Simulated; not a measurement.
# Rh/LiH/Pt under bias

What current flows through Rh/LiH/Pt, and is the curve linear and symmetric? The lower electrode is Rh fcc(111), the upper one Pt fcc(111); the barrier is LiH rock salt(111) (Li and Li faces). In the first transport cell, after relaxation, the nearest pair of electrode and barrier is Rh–Li at 2.45 Å, along the normal, at the lower face and Pt–Li at 2.42 Å, along the normal, at the upper one. All share a net of side 2.708 Å, which strains the lower electrode by +0.0 %, the upper one by -3.5 % and the barrier by -4.5 %, against typed lattice constants near PBE's. The first steps treat the bulk electrodes alone.

Calculated with an electronic-structure code; PBE DFT, plane waves, PAW files, in the first sound run; inputs show where later runs differ.

## Step 1: Starting point

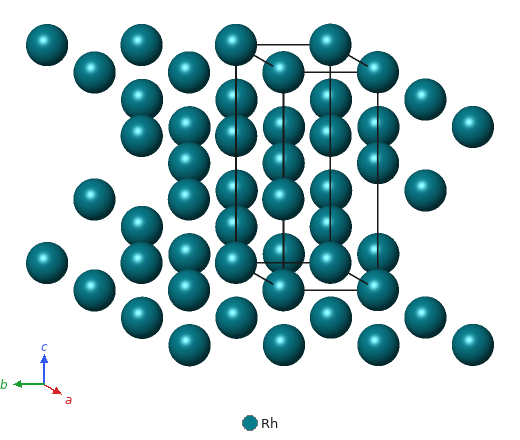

The cell as given, from a free direction (rhodium blue). 3×3×1 cells are drawn. Some periodic images of atoms are drawn too.

Structure file:

```cif
data_structure
_symmetry_space_group_name_H-M 'Fm-3m'
_symmetry_Int_Tables_number 225
_cell_length_a 3.8299
_cell_length_b 3.8299
_cell_length_c 3.8299
_cell_angle_alpha 90.000
_cell_angle_beta 90.000
_cell_angle_gamma 90.000
_cell_volume 56.18
loop_
_atom_site_label
_atom_site_type_symbol
_atom_site_symmetry_multiplicity
_atom_site_Wyckoff_symbol
_atom_site_fract_x
_atom_site_fract_y
_atom_site_fract_z
_atom_site_occupancy
Rh1 Rh 4 a 0.00000 0.00000 0.00000 1
```

## Step 2: The strained electrode, electrode Rh fcc(111), k-mesh 18×18×5

The electrode is held to the junction's net and relaxed along the normal; its spacing is used for the ideal lead layers.

The input, input.yaml:

```yaml
crystal:
  lattice:
    - [2.708, 0.0, 0.0]
    - [-1.354, 2.3451967934, 0.0]
    - [0.0, 0.0, 6.6341300517]
  atoms:
    - { symbol: Rh, position: [0.0, 0.0, 0.0] }
    - { symbol: Rh, position: [0.3333333333, 0.6666666667, 0.3333333333] }
    - { symbol: Rh, position: [0.6666666667, 0.3333333333, 0.6666666667] }
kpoints:
  mp_grid: { grid: [18, 18, 5] }
scf:
  occupations: { method: fermi_dirac, width: 0.1 }
  max_iter: 150
hamiltonian:
  xc: pbe
relax:
  f_tol: 0.01
  max_steps: 40
  cell: { fix: [a, b, angles] }
```

On the command line:

```bash
$ dft run input.yaml --threads 4 --pin off --max-ram 16384MiB --backend cpu --events-out ev --progress --plain --runs-dir out
```

Numbers of over 12 decimals in the logs are rounded to 6 here.

The program printed:

```text
Engine: dft, aarch64-unknown-linux-gnu
Pseudopotentials: kind: paw
Pseudopotential: Rh, paw, valence charge 17, recommended cutoff 420 eV (normal), Rh.paw
Functional definition: PBE
  parameter kappa = 0.804
  parameter beta = 0.066725
  exchange = pbe_x(kappa = kappa, mu = beta*pi^2/3)
  correlation = pbe_c(beta = beta)
Crystal: 3 atoms, lattice volume = 42.132 Å³
Basis set: ecut = 420 eV, 845 PW (Γ), exchange–correlation on 40×40×90 points (8 copies of the dense FFT grid, shifted against one another)
Bands: 31, of which v1, the nominal top of the filled ones, is band 26 counted from 1 (25 counted from 0)
Symmetry: 36 space group operations
Space group: R-3m (ITA 166), of the structure as read, at distance tolerance 3.5e-5 Å
k-points: 165 of 1620
Non-local potential: Rh, projectors of the file, l = 0: 3, l = 1: 2, l = 2: 2, l = 3: 1
PAW form: soft (Blöchl's): semilocal exchange-correlation on the pseudo side does not see the compensation charge
PAW one-centre angular grid: Rh, 590 points (default); XC on 64 Gauss nodes
Initial density: superposition of atomic densities (neutral atoms: chi_scale 0, normalization atom), corrected by the library's trained network
Initial wavefunctions: pseudopotential atomic-orbital guess
Functional: x = pbe(κ = 0.804, μ = 0.219515), c = pbe(β = 0.066725)
SCF iter   1: F=—  HF=-19208.729537 eV  |F-HF|=—  |Δ(HF+E_count)|=         —  Δρ=2.81e-3  dr2=1.05e-3  ethr=1.77e-3  ⟨swp⟩=5.0  Hψ=17233  notcnv=0
preconditioner: auto → Kerker (q_TF=auto, 2.817 Å⁻¹)  [metal: Δε(μ)=0.013 eV  Ē_g=6.676 eV  σ=0.100 eV  W_gap=0.03  n_scr=10 (ndim 8)  ℏωp=29.7 eV  f_vac=0.000  D(μ)=4.26/eV (n_scr^D=50)]
SCF iter   2: F=—  HF=-19208.732295 eV  |F-HF|=—  |Δ(HF+E_count)|=   2.76e-3  Δρ=1.52e-3  dr2=2.42e-4  ethr=2.06e-6  ⟨swp⟩=2.6  Hψ=11129  notcnv=0
SCF iter   3: F=—  HF=-19208.732512 eV  |F-HF|=—  |Δ(HF+E_count)|=   2.16e-4  Δρ=3.35e-4  dr2=2.36e-5  ethr=4.74e-7  ⟨swp⟩=2.0  Hψ=7223  notcnv=0
SCF iter   4: F=—  HF=-19208.732467 eV  |F-HF|=—  |Δ(HF+E_count)|=   4.46e-5  Δρ=7.22e-5  dr2=1.23e-6  ethr=4.62e-8  ⟨swp⟩=2.1  Hψ=6762  notcnv=0
iter 5 did not close the SCF: its close was put off for the readings that it lacked (scf_convergence_deferred on its scf_iter line)
SCF iter   5: F=-19208.732467 eV  HF=-19208.732467 eV  |F-HF|=1.48e-8  |Δ(HF+E_count)|=   1.68e-8  Δρ=1.28e-5  dr2=4.24e-8  ethr=2.42e-9  ⟨swp⟩=2.0  Hψ=7111  notcnv=0
SCF iter   6: F=-19208.732467 eV  HF=-19208.732467 eV  |F-HF|=1.27e-9  |Δ(HF+E_count)|=   1.72e-8  Δρ=3.36e-6  dr2=3.28e-9  ethr=8.31e-11  ⟨swp⟩=1.8  Hψ=15583  notcnv=0
SCF 1 converged in 6 iterations: F = -19208.732467 eV  dr2 = 3.28e-9
  greatest PAW one-centre occupation: 1.000 electrons in one spin orbital (limit 2), on the Rh atom at site 2 (counted from 0), in its partial waves of l = 0
relax step   1: F+E_penalty+E_count = -19208.73246712 eV  Δ(F+E_penalty+E_count) = +0.000e0 eV  max|allowed force component| = 2.054e-27 eV/Å  Δτ_max = 0.0000 Å  P = +0.442 GPa  Ω = 42.132 Å³  fix = [a, b, alpha, beta, gamma]  reactions: a +0.440, b +0.440 GPa  (6 SCF iters, dr2 threshold 1.00e-7 eV, accepted)
Crystal: 3 atoms, lattice volume = 42.196 Å³
Initial density: handed on by an earlier stage of this run
Initial wavefunctions: those handed on with the density
iter 1 solved again at ethr=4.95e-8 eV; its pass at ethr=3.10e-3 eV (dr2=2.53e-5 eV) is discarded
SCF iter   1: F=—  HF=-19208.732502 eV  |F-HF|=—  |Δ(HF+E_count)|=         —  Δρ=2.82e-4  dr2=1.32e-5  ethr=4.95e-8  ⟨swp⟩=2.8  Hψ=22897  notcnv=0
preconditioner: auto → Kerker (q_TF=auto, 2.816 Å⁻¹)  [metal: Δε(μ)=0.013 eV  Ē_g=6.664 eV  σ=0.100 eV  W_gap=0.03  n_scr=10 (ndim 8)  ℏωp=29.7 eV  f_vac=0.000  D(μ)=4.27/eV (n_scr^D=50)]
SCF iter   2: F=—  HF=-19208.732450 eV  |F-HF|=—  |Δ(HF+E_count)|=   5.22e-5  Δρ=1.35e-4  dr2=3.09e-6  ethr=2.58e-8  ⟨swp⟩=1.6  Hψ=6563  notcnv=0
iter 3 did not close the SCF: its close was put off for the readings that it lacked (scf_convergence_deferred on its scf_iter line)
SCF iter   3: F=-19208.732449 eV  HF=-19208.732449 eV  |F-HF|=1.74e-9  |Δ(HF+E_count)|=   3.91e-7  Δρ=2.37e-5  dr2=1.18e-7  ethr=6.06e-9  ⟨swp⟩=2.4  Hψ=7792  notcnv=0
iter 4 did not close the SCF: its close was put off for the readings that it lacked (scf_convergence_deferred on its scf_iter line)
SCF iter   4: F=-19208.732450 eV  HF=-19208.732450 eV  |F-HF|=1.75e-10  |Δ(HF+E_count)|=   1.06e-8  Δρ=5.51e-6  dr2=4.76e-9  ethr=2.32e-10  ⟨swp⟩=2.4  Hψ=7792  notcnv=0
iter 5 did not close the SCF: its close was put off for the readings that it lacked (scf_convergence_deferred on its scf_iter line)
SCF iter   5: F=-19208.732450 eV  HF=-19208.732450 eV  |F-HF|=5.82e-11  |Δ(HF+E_count)|=  4.15e-10  Δρ=1.88e-6  dr2=6.27e-10  ethr=9.32e-12  ⟨swp⟩=1.5  Hψ=6409  notcnv=0
SCF iter   6: F=-19208.732450 eV  HF=-19208.732450 eV  |F-HF|=2.18e-11  |Δ(HF+E_count)|=  9.46e-11  Δρ=6.18e-7  dr2=5.28e-11  ethr=1.23e-12  ⟨swp⟩=1.0  Hψ=14983  notcnv=0
SCF 2 converged in 6 iterations: F = -19208.732450 eV  dr2 = 5.28e-11
relax step   2: F+E_penalty+E_count = -19208.73244951 eV  Δ(F+E_penalty+E_count) = +1.761e-5 eV  max|allowed force component| = 1.208e-28 eV/Å  Δτ_max = 0.0000 Å  P = +0.052 GPa  Ω = 42.196 Å³  energy of the carried Pulay correction = -4.398e-5 eV  fix = [a, b, alpha, beta, gamma]  reactions: a +0.234, b +0.234 GPa  (6 SCF iters, dr2 threshold 3.00e-7 eV, accepted)
Crystal: 3 atoms, lattice volume = 42.170 Å³
iter 1 solved again at ethr=8.99e-9 eV; its pass at ethr=3.10e-3 eV (dr2=4.59e-6 eV) is discarded
SCF iter   1: F=—  HF=-19208.732543 eV  |F-HF|=—  |Δ(HF+E_count)|=         —  Δρ=1.18e-4  dr2=2.33e-6  ethr=8.99e-9  ⟨swp⟩=2.7  Hψ=22677  notcnv=0
preconditioner: auto → Kerker (q_TF=auto, 2.816 Å⁻¹)  [metal: Δε(μ)=0.014 eV  Ē_g=6.669 eV  σ=0.100 eV  W_gap=0.04  n_scr=10 (ndim 8)  ℏωp=29.7 eV  f_vac=0.000  D(μ)=4.26/eV (n_scr^D=50)]
SCF iter   2: F=—  HF=-19208.732494 eV  |F-HF|=—  |Δ(HF+E_count)|=   4.87e-5  Δρ=5.61e-5  dr2=5.34e-7  ethr=4.58e-9  ⟨swp⟩=1.8  Hψ=6753  notcnv=0
iter 3 did not close the SCF: its close was put off for the readings that it lacked (scf_convergence_deferred on its scf_iter line)
SCF iter   3: F=-19208.732494 eV  HF=-19208.732494 eV  |F-HF|=1.27e-10  |Δ(HF+E_count)|=   6.87e-8  Δρ=9.94e-6  dr2=2.04e-8  ethr=1.05e-9  ⟨swp⟩=2.3  Hψ=7768  notcnv=0
iter 4 did not close the SCF: its close was put off for the readings that it lacked (scf_convergence_deferred on its scf_iter line)
SCF iter   4: F=-19208.732494 eV  HF=-19208.732494 eV  |F-HF|=4.37e-11  |Δ(HF+E_count)|=   1.97e-9  Δρ=2.05e-6  dr2=6.64e-10  ethr=3.99e-11  ⟨swp⟩=2.4  Hψ=7976  notcnv=0
iter 5 did not close the SCF: its close was put off for the readings that it lacked (scf_convergence_deferred on its scf_iter line)
SCF iter   5: F=-19208.732494 eV  HF=-19208.732494 eV  |F-HF|=3.64e-12  |Δ(HF+E_count)|=  7.28e-11  Δρ=6.79e-7  dr2=8.75e-11  ethr=1.30e-12  ⟨swp⟩=1.7  Hψ=7556  notcnv=0
SCF iter   6: F=-19208.732494 eV  HF=-19208.732494 eV  |F-HF|=0.00e0  |Δ(HF+E_count)|=  7.28e-12  Δρ=2.08e-7  dr2=6.06e-12  ethr=1.00e-12  ⟨swp⟩=1.0  Hψ=10890  notcnv=0
SCF 3 converged in 6 iterations: F = -19208.732494 eV  dr2 = 6.06e-12
relax step   3: F+E_penalty+E_count = -19208.73249376 eV  Δ(F+E_penalty+E_count) = -4.425e-5 eV  max|allowed force component| = 7.630e-28 eV/Å  Δτ_max = 0.0000 Å  P = +0.212 GPa  Ω = 42.170 Å³  energy of the carried Pulay correction = -2.585e-5 eV  fix = [a, b, alpha, beta, gamma]  reactions: a +0.318, b +0.318 GPa  (6 SCF iters, dr2 threshold 2.45e-7 eV, accepted)
Initial wavefunctions: pseudopotential atomic-orbital guess (no wavefunctions were taken with the density)
iter 1 solved again at ethr=2.88e-8 eV; its pass at ethr=3.10e-3 eV (dr2=1.47e-5 eV) is discarded
SCF iter   1: F=—  HF=-19208.732520 eV  |F-HF|=—  |Δ(HF+E_count)|=         —  Δρ=2.18e-4  dr2=4.12e-7  ethr=2.88e-8  ⟨swp⟩=3.1  Hψ=31342  notcnv=0
preconditioner: auto → Kerker (q_TF=auto, 2.816 Å⁻¹)  [metal: Δε(μ)=0.014 eV  Ē_g=6.669 eV  σ=0.100 eV  W_gap=0.03  n_scr=10 (ndim 8)  ℏωp=29.7 eV  f_vac=0.000  D(μ)=4.26/eV (n_scr^D=50)]
SCF iter   2: F=—  HF=-19208.732506 eV  |F-HF|=—  |Δ(HF+E_count)|=   1.44e-5  Δρ=1.11e-4  dr2=1.07e-7  ethr=8.08e-10  ⟨swp⟩=1.2  Hψ=5233  notcnv=0
SCF iter   3: F=—  HF=-19208.732517 eV  |F-HF|=—  |Δ(HF+E_count)|=   1.17e-5  Δρ=9.45e-7  dr2=1.30e-10  ethr=2.09e-10  ⟨swp⟩=1.0  Hψ=5115  notcnv=0
iter 4 did not close the SCF: its close was put off for the readings that it lacked (scf_convergence_deferred on its scf_iter line)
SCF iter   4: F=-19208.732517 eV  HF=-19208.732517 eV  |F-HF|=7.28e-12  |Δ(HF+E_count)|=  8.73e-11  Δρ=3.83e-7  dr2=2.43e-11  ethr=1.00e-12  ⟨swp⟩=2.0  Hψ=6699  notcnv=0
iter 5 did not close the SCF: its close was put off for the readings that it lacked (scf_convergence_deferred on its scf_iter line)
SCF iter   5: F=-19208.732517 eV  HF=-19208.732517 eV  |F-HF|=7.28e-12  |Δ(HF+E_count)|=    0.00e0  Δρ=6.45e-8  dr2=8.01e-13  ethr=1.00e-12  ⟨swp⟩=1.0  Hψ=5115  notcnv=0
iter 6 did not close the SCF: its close was put off for the readings that it lacked (scf_convergence_deferred on its scf_iter line)
SCF iter   6: F=-19208.732517 eV  HF=-19208.732517 eV  |F-HF|=3.64e-12  |Δ(HF+E_count)|=  3.64e-12  Δρ=1.31e-8  dr2=1.97e-14  ethr=1.00e-12  ⟨swp⟩=1.0  Hψ=5115  notcnv=0
iter 7 did not close the SCF: its close was put off for the readings that it lacked (scf_convergence_deferred on its scf_iter line)
SCF iter   7: F=-19208.732517 eV  HF=-19208.732517 eV  |F-HF|=0.00e0  |Δ(HF+E_count)|=  3.64e-12  Δρ=4.57e-9  dr2=2.65e-15  ethr=1.00e-12  ⟨swp⟩=1.0  Hψ=5115  notcnv=0
SCF iter   8: F=-19208.732517 eV  HF=-19208.732517 eV  |F-HF|=0.00e0  |Δ(HF+E_count)|=    0.00e0  Δρ=8.36e-10  dr2=1.44e-16  ethr=1.00e-12  ⟨swp⟩=2.0  Hψ=14204  notcnv=0
SCF 4 converged in 8 iterations: F = -19208.732517 eV  dr2 = 1.44e-16
relax step   4: F+E_penalty+E_count = -19208.73251750 eV  Δ(F+E_penalty+E_count) = -2.374e-5 eV  max|allowed force component| = 7.943e-29 eV/Å  Δτ_max = 0.0000 Å  P = +0.212 GPa  Ω = 42.170 Å³  fix = [a, b, alpha, beta, gamma]  reactions: a +0.318, b +0.318 GPa  stress off target by 1.76e-3 GPa on what of the cell is left free  SCF on the basis re-selected at this cell (its energy is not comparable with the rows above)  (8 SCF iters)
basis re-selected at this cell: Δ(F+E_penalty+E_count) = -2.374e-5 eV, ΔP = -0.000 GPa vs the last step (what re-selecting the basis moved, of the pressure what is left beyond the Pulay correction that the steps carried, after the strain that the cell walked since its last selection, with what the two solves' SCF thresholds leave and, on support functions, any second-order correction that the steps lacked; it is no m [...]
SCF converged after 8 iterations
Free energy (F): -19208.732517 eV
Harris-Foulkes:  -19208.732517 eV  (|F-HF|=0.00e0)
Internal energy: -19208.591488 eV  (E = F + TS)
E sigma→0 (E₀):  -19208.662003 eV
Entropy (-TS):   -0.141029 eV (-47.010 meV/atom)
Fermi energy:    21.754876 eV
--- Per-component energies (eV) ---
  E_band       = -283.356492
  E_kinetic    = 1718.406502
  E_local      = -4771.265782  (includes V_loc(G=0)·N_el)
  E_nonlocal   = 1063.682087
  E_hartree    = 1676.995900
  E_xc         = -665.259544
  E_vxc        = -835.112902  (∫ρ·V_xc dr)
  E_paw        = -10760.588254  (= ΣΔE_a)
  E_vpaw       = -813.060811  (= ΣTr[D̂ρ^β])
  E_aug_tail   = 0.002614  (compensation charges beyond the density's cutoff)
  E_ewald      = -7470.565011
  E_smearing   = -0.141029  (= −TS)
  E_closure    = -0.000000  (closes the sum)
  Σ components = -19208.732517   (vs F -19208.732517, Δ=0.00e0)
--- Forces (eV/Å), atoms counted from 1 ---
  atom   1  Rh    -0.00000000    -0.00000000    -0.00000000
  atom   2  Rh     0.00000000     0.00000000     0.00000000
  atom   3  Rh     0.00000000    -0.00000000     0.00000000
  max |Σ_I F_I| component: 1.37e-28 eV/Å
--- Stress (GPa, compression-positive) ---
        0.318236       0.000000       0.000000
        0.000000       0.318236       0.000000
        0.000000       0.000000      -0.001763
  P = ⅓ Tr σ = 0.2116 GPa (2.116 kbar)
--- Relaxed structure (3 steps of the walk, 3 accepted, 1 SCFs on fresh bases) ---
  F+E_penalty+E_count = -19208.73251750 eV   max|allowed force component| = 7.943e-29 eV/Å   (the final SCF, on the basis selected at the relaxed cell)
  cell:  # Å, volume = 42.1699 Å³
    - [2.708000, 0, 0]
    - [-1.354000, 2.345197, 0]
    - [0, 0, 6.640095]
  atoms:
    - { symbol: Rh, position: [0, 0, 0] }
    - { symbol: Rh, position: [0.333333, 0.666667, 0.333333] }
    - { symbol: Rh, position: [0.666667, 0.333333, 0.666667] }
```

Wall time 6.6 s (4 threads of Arm Neoverse V2, shared host); peak memory 0.45 GiB.

Little changed from the start: no atom moved by 0.005 Å and no cell edge by 0.1 %.

Numbers from this step:

```
free energy  : -19208.7325 eV
Fermi energy : 21.75 eV
pressure     : 0.2116 GPa
```

[end of part 1 of 6]

[Logs are printed without paths, hosts, clocks, repeated set-up lines and the standing remarks that a program may print on its own settings, such as how far it seeks lower states.]

[Hosts, paths, dates, database ids (printed as entryN), source tags and the programs' standing remarks are cut or masked in the printed files.]
